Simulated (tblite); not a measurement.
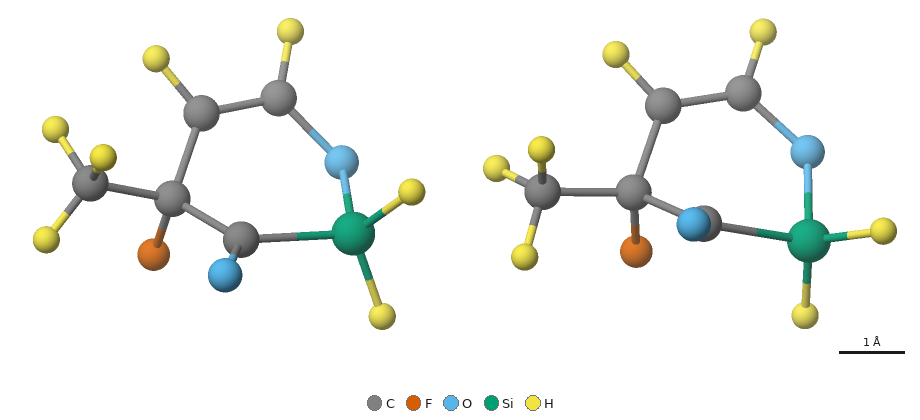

Two geometries of C$_{5}$H$_{7}$FO$_{2}$Si, drawn at one scale. One is the start of a relaxation, the other its converged end. The picture is a ball-and-stick view, seen from a free direction.

These are results of GFN2-xTB geometry optimisation, gas phase (tblite 0.8.0), not measurements. 

**Which of the two is the end point?**

The right one is the relaxed one. After 81 geometry steps the energy has fallen by 0.745 eV. An O atom moves most after the best rigid fit: 0.86 Å. By element the largest moves are O 0.86 Å, H 0.77 Å, F 0.36 Å, C 0.31 Å, Si 0.19 Å. Near-neighbour distances that change, for instance: O–Si 1.759 → 1.648 Å, C–Si 1.861 → 1.923 Å, C–O 1.396 → 1.344 Å, C–H 1.131 → 1.087 Å. Bond angles that change, for instance: C–O–Si 115.7° → 125.1°, O–C–H 121.0° → 112.5°, C–C–C 106.9° → 113.9°. Groups turn about C–Si by about 40°, O–Si by about 35°, C–C by about 30°.

Run time: the GFN2-xTB geometry optimisation behind this (16 atoms in its input) took 0.61 s of wall time on one thread of Arm Neoverse V1, with a peak memory of 0.17 GiB. The host was shared with other jobs.
